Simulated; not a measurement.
# Current across vacuum gaps: Pd(100) / 4.75 Å vacuum / Pd(100) and others, part 2 of 2

The current across several gaps between the same faces, first Pd(100) / 4.75 Å vacuum / Pd(100).

unnamed code; plane-wave DFT, PBE, PAW files; density and current solved under bias between two reservoirs (Landauer), atoms on ideal sites; PAW set soft_1.

So far, I/V at the lowest positive bias, per cell (G₀): step 2 (gap of 4.75 Å) 0.0964.

## 3. The sweep at 6.5 Å, gap 6.5 A, plane to plane

The electrodes are moved to 6.5 Å; the physical settings stay.

The cell differs from the one that the last finished run ended in (c 65.428 → 67.178 Å).

Input file input.yaml:

```yaml
crystal:
  lattice:
    - [2.7505039575, 0.0, 0.0]
    - [0.0, 2.7505039575, 0.0]
    - [0.0, 0.0, 67.1776]
  atoms:
    - { symbol: Pd, position: [0.0, 0.0, 0.1042014005] }
    - { symbol: Pd, position: [0.5, 0.5, 0.1331530153] }
    - { symbol: Pd, position: [0.0, 0.0, 0.1621046301] }
    - { symbol: Pd, position: [0.5, 0.5, 0.1910562449] }
    - { symbol: Pd, position: [0.0, 0.0, 0.2200078598] }
    - { symbol: Pd, position: [0.5, 0.5, 0.2489594746] }
    - { symbol: Pd, position: [0.0, 0.0, 0.2779110894] }
    - { symbol: Pd, position: [0.5, 0.5, 0.3068627042] }
    - { symbol: Pd, position: [0.0, 0.0, 0.3358143191] }
    - { symbol: Pd, position: [0.5, 0.5, 0.3647659339] }
    - { symbol: Pd, position: [0.0, 0.0, 0.3937175487] }
    - { symbol: Pd, position: [0.5, 0.5, 0.4226691635] }
    - { symbol: Pd, position: [0.0, 0.0, 0.4516207784] }
    - { symbol: Pd, position: [0.0, 0.0, 0.5483792216] }
    - { symbol: Pd, position: [0.5, 0.5, 0.5773308365] }
    - { symbol: Pd, position: [0.0, 0.0, 0.6062824513] }
    - { symbol: Pd, position: [0.5, 0.5, 0.6352340661] }
    - { symbol: Pd, position: [0.0, 0.0, 0.6641856809] }
    - { symbol: Pd, position: [0.5, 0.5, 0.6931372958] }
    - { symbol: Pd, position: [0.0, 0.0, 0.7220889106] }
    - { symbol: Pd, position: [0.5, 0.5, 0.7510405254] }
    - { symbol: Pd, position: [0.0, 0.0, 0.7799921402] }
    - { symbol: Pd, position: [0.5, 0.5, 0.8089437551] }
    - { symbol: Pd, position: [0.0, 0.0, 0.8378953699] }
    - { symbol: Pd, position: [0.5, 0.5, 0.8668469847] }
    - { symbol: Pd, position: [0.0, 0.0, 0.8957985995] }
kpoints:
  mp_grid: { grid: [7, 7, 1] }
hamiltonian:
  xc: pbe
  pseudopotentials: { kind: paw, paw: { folder: soft_1 } }
scf:
  occupations: { method: fermi_dirac, width: 0.1 }
  max_iter: 80
output:
  current_voltage:
    leads: [[5, 7], [18, 20]]
    bias: [0.6]
    kmesh: [20, 20]
    de: 0.036
    electrode_ends: [12, 13]
  write_potential: true
  write_density: true
  volumetric_format: npy
```

Run with:

```console
> dft run input.yaml --threads 4 --pin off --max-ram 15360MiB --backend cpu --events-out ev --progress --plain --runs-dir out
```

Numbers of over 12 decimals in the logs are rounded to 6 here.

Output:

```text
[...]
Crystal: 26 atoms, lattice volume = 508.217 Å³
Basis set: ecut = 420 eV, 10141 PW (Γ)
Bands: 281, of which v1, the nominal top of the filled ones, is band 234 counted from 1 (233 counted from 0)
Symmetry: 16 space group operations
[...]
k-points: 10 of 49
[...]
k-point 2: bands = [... 230 lower, 13.1968, 13.1968, 13.3414, 13.3414, 13.3933, 13.3933, 13.4723, 13.4723, ... 43 higher]
  k-point 9: bands = [... 230 lower, 13.9501, 13.9501, 13.9599, 13.9599, 16.0482, 16.0485, 16.6025, 16.6035, ... 43 higher]
--- Current–voltage curve ---
[...]
electrodes : end at 30.34 and 36.84 Å
  density    : 315 bands, filled at a thermal energy of 1.000e-1 eV; current at 300 K
[...]
At 0 V the conductance is 2.3688e-7 S, 3.1312e12 S/m².
[key lines of the parts left out:]
SCF converged after 14 iterations
Free energy (F): -181293.469722 eV
Fermi energy:    13.607270 eV
```

The job ended after 14 min (4 threads of Arm Neoverse V1, shared host; peak memory 4.4 GiB; 42 min of CPU time).

Numbers from this step:

| Property | Result |
| --- | --- |
| free energy | -181293.4697 eV |
| energy at zero smearing | -181292.6372 eV |
| Fermi energy | 13.61 eV |
| conductance at 0 V | 3.13e12 S/m² |
| conductance at 0 V per cell | 0.003057 G₀ |
| current at 0.6 V | 1.49e-7 A |
| voltage drop at 0.6 V | 0.5994 V |
| I/V at the lowest positive bias, per cell | 0.003199 G₀ |

Cell area 7.565 Å². Current through one cell, I against bias:

```
bias (V)  current through one cell, I (nA)
   0.000                                 0
   0.600                               149
```

I/V at 0.6 V is 0.003199 G0 per cell, against 0.09641 at 4.75 Å.

## 4. The sweep at 3.25 Å, gap 3.25 A, plane to plane

The gap changes to 3.25 Å.

The cell differs from the one that the last finished run ended in (c 67.178 → 63.928 Å).

Input file input.yaml:

```yaml
crystal:
  lattice:
    - [2.7505039575, 0.0, 0.0]
    - [0.0, 2.7505039575, 0.0]
    - [0.0, 0.0, 63.9276]
  atoms:
    - { symbol: Pd, position: [0.0, 0.0, 0.1094988706] }
    - { symbol: Pd, position: [0.5, 0.5, 0.1399223497] }
    - { symbol: Pd, position: [0.0, 0.0, 0.1703458287] }
    - { symbol: Pd, position: [0.5, 0.5, 0.2007693078] }
    - { symbol: Pd, position: [0.0, 0.0, 0.2311927868] }
    - { symbol: Pd, position: [0.5, 0.5, 0.2616162659] }
    - { symbol: Pd, position: [0.0, 0.0, 0.292039745] }
    - { symbol: Pd, position: [0.5, 0.5, 0.322463224] }
    - { symbol: Pd, position: [0.0, 0.0, 0.3528867031] }
    - { symbol: Pd, position: [0.5, 0.5, 0.3833101821] }
    - { symbol: Pd, position: [0.0, 0.0, 0.4137336612] }
    - { symbol: Pd, position: [0.5, 0.5, 0.4441571403] }
    - { symbol: Pd, position: [0.0, 0.0, 0.4745806193] }
    - { symbol: Pd, position: [0.0, 0.0, 0.5254193807] }
    - { symbol: Pd, position: [0.5, 0.5, 0.5558428597] }
    - { symbol: Pd, position: [0.0, 0.0, 0.5862663388] }
    - { symbol: Pd, position: [0.5, 0.5, 0.6166898179] }
    - { symbol: Pd, position: [0.0, 0.0, 0.6471132969] }
    - { symbol: Pd, position: [0.5, 0.5, 0.677536776] }
    - { symbol: Pd, position: [0.0, 0.0, 0.707960255] }
    - { symbol: Pd, position: [0.5, 0.5, 0.7383837341] }
    - { symbol: Pd, position: [0.0, 0.0, 0.7688072132] }
    - { symbol: Pd, position: [0.5, 0.5, 0.7992306922] }
    - { symbol: Pd, position: [0.0, 0.0, 0.8296541713] }
    - { symbol: Pd, position: [0.5, 0.5, 0.8600776503] }
    - { symbol: Pd, position: [0.0, 0.0, 0.8905011294] }
kpoints:
  mp_grid: { grid: [7, 7, 1] }
hamiltonian:
  xc: pbe
  pseudopotentials: { kind: paw, paw: { folder: soft_1 } }
scf:
  occupations: { method: fermi_dirac, width: 0.1 }
  max_iter: 80
output:
  current_voltage:
    leads: [[5, 7], [18, 20]]
    bias: [0.6]
    kmesh: [20, 20]
    de: 0.036
    electrode_ends: [12, 13]
  write_potential: true
  write_density: true
  volumetric_format: npy
```

Output:

```text
[...]
Crystal: 26 atoms, lattice volume = 483.630 Å³
Basis set: ecut = 420 eV, 9657 PW (Γ)
Bands: 281, of which v1, the nominal top of the filled ones, is band 234 counted from 1 (233 counted from 0)
Symmetry: 16 space group operations
[...]
k-points: 10 of 49
[...]
k-point 2: bands = [... 230 lower, 14.1346, 14.2307, 14.2707, 14.2779, 14.3154, 14.3304, 14.4029, 14.4080, ... 43 higher]
  k-point 9: bands = [... 230 lower, 14.8522, 14.8580, 14.8925, 14.8927, 16.9643, 16.9993, 17.4866, 17.5770, ... 43 higher]
--- Current–voltage curve ---
[...]
electrodes : end at 30.34 and 33.59 Å
  density    : 314 bands, filled at a thermal energy of 1.000e-1 eV; current at 300 K
[...]
At 0 V the conductance is 4.6399e-5 S, 6.1332e14 S/m².
[key lines of the parts left out:]
SCF converged after 14 iterations
Free energy (F): -181293.937918 eV
Fermi energy:    14.543929 eV
```

It took 12 min on 4 threads; peak memory 4.2 GiB; 40 min of CPU time.

This step gave:

```yaml
free_energy: -181293.9379 eV
energy_at_zero_smearing: -181293.1069 eV
fermi_energy: 14.54 eV
conductance_at_0_v: 6.13e14 S/m²
conductance_at_0_v_per_cell: 0.5988 G₀
current_at_0p6_v: 2.24e-5 A
voltage_drop_at_0p6_v: 0.5106 V
i_v_at_the_lowest_positive_bias_per_cell: 0.4811 G₀
```

Cell area 7.565 Å². Table of current through one cell, I by bias:

```
bias (V)  current through one cell, I (μA)
   0.000                                 0
   0.600                              22.4
```

I/V at 0.6 V is 0.4811 G0 per cell, against 0.003199 at 6.5 Å.

By hand for the two widest gaps: β = ln(0.0964/0.00320) / (6.5 − 4.75) Å = 1.95 Å⁻¹, and ħ²β²/8m = 0.9525 eV Å² × β² = 3.61 eV.

## 5. All levels side by side

Times are for 4 threads of Arm Neoverse V1, shared host. The series side by side:

```
no.  gap (A, plane to plane)  I/V at the lowest positive bias, per cell (G₀)  current at 0.6 V (A)    time  memory (GiB)
  1                     3.25                                          0.4811               2.24e-5  12 min           4.2
  2                     4.75                                         0.09641               4.48e-6  12 min           4.8
  3                      6.5                                        0.003199               1.49e-7  14 min           4.4
```

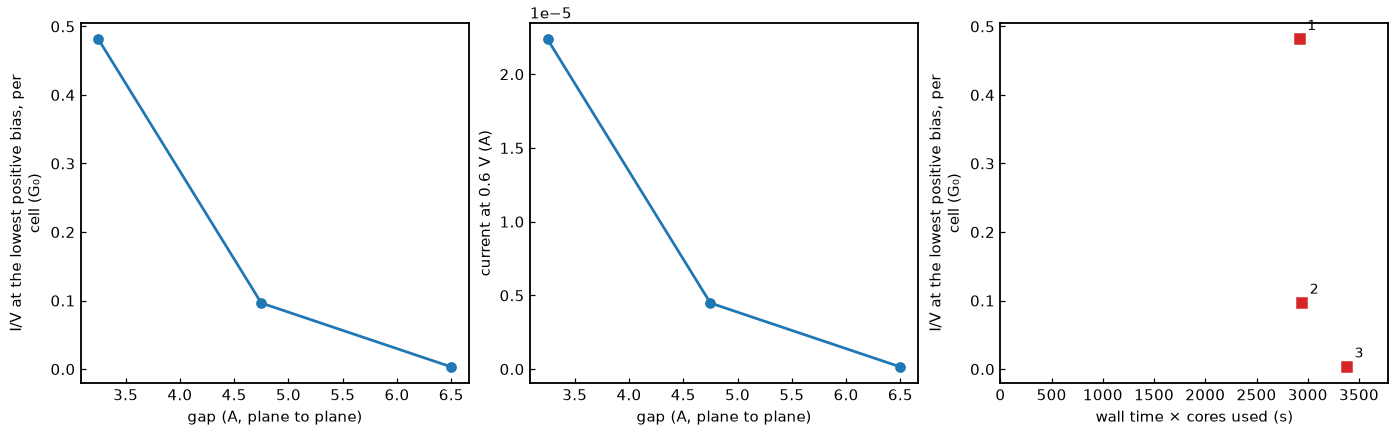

The series as plots; the last panel sets the first result against cost, with the runs numbered as in the table.

The runs together. Table of transmission per spin at 0 V, zone mean by energy, zero at the Fermi level:

```
energy (eV)   3.25    4.75      6.5
     -0.288  0.887   0.136  0.00352
     -0.252  0.863   0.152  0.00408
     -0.216  0.876   0.136  0.00329
     -0.180  0.845   0.125  0.00282
     -0.144  0.822   0.122  0.00329
     -0.108  0.798   0.108  0.00326
     -0.072  0.745   0.104  0.00299
     -0.036  0.659  0.0990  0.00304
      0.000  0.569  0.0869  0.00286
      0.036  0.526  0.0922  0.00314
      0.072  0.523  0.0892  0.00304
      0.108  0.534  0.0888  0.00303
      0.144  0.487  0.0870  0.00300
      0.180  0.497  0.0884  0.00306
      0.216  0.490  0.0860  0.00299
      0.252  0.485  0.0887  0.00314
      0.288  0.487  0.0885  0.00317
```

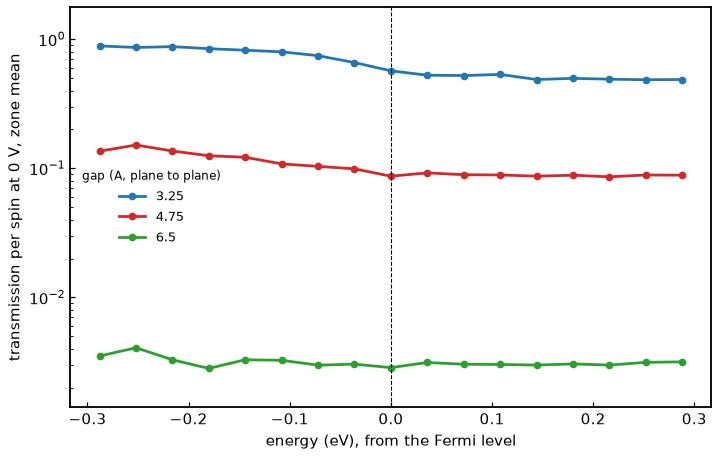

Transmission per spin at 0 V, zone mean against energy.

## 6. Summary of results

| Quantity | Value |
| --- | --- |
| I/V at 0.6 V, gap 3.25 Å | 0.4811 G0 per cell |
| I/V at 0.6 V, gap 4.75 Å | 0.09641 G0 per cell |
| I/V at 0.6 V, gap 6.5 Å | 0.003199 G0 per cell |
| decay constant β over all gaps | 1.55 Å⁻¹ |
| decay constant β between the two widest gaps | 1.95 Å⁻¹ |
| apparent barrier ħ²β²/8m from the widest gaps | 3.61 eV |

What this shows: Between the two widest gaps the current (at 0.6 V) falls by a factor of 7.0 per ångström (β = 1.9 Å⁻¹), an apparent barrier of 3.6 eV. The gaps are counted from plane to plane of nuclei. Over all gaps β is 1.6 Å⁻¹, lower, since the current saturates towards contact (0.48 G0 per cell at 3.25 Å). An apparent barrier under the work function is expected while the two surface potentials overlap. At 0.6 V the share of the bias that falls between the cuts in the two leads rises from 85 % at 3.25 Å to 99.9 % at 6.5 Å. On every other k-point the current at 4.75 Å differs by up to 2.4 % (at 0.6 V), a sign, though no proof, that the mesh serves.

[Logs are printed without paths, hosts, clocks, repeated set-up lines and the standing remarks that a program may print on its own settings, such as how far it seeks lower states.]

[Hosts, paths, dates, database ids (printed as entryN), source tags and the programs' standing remarks are cut or masked in the printed files.]
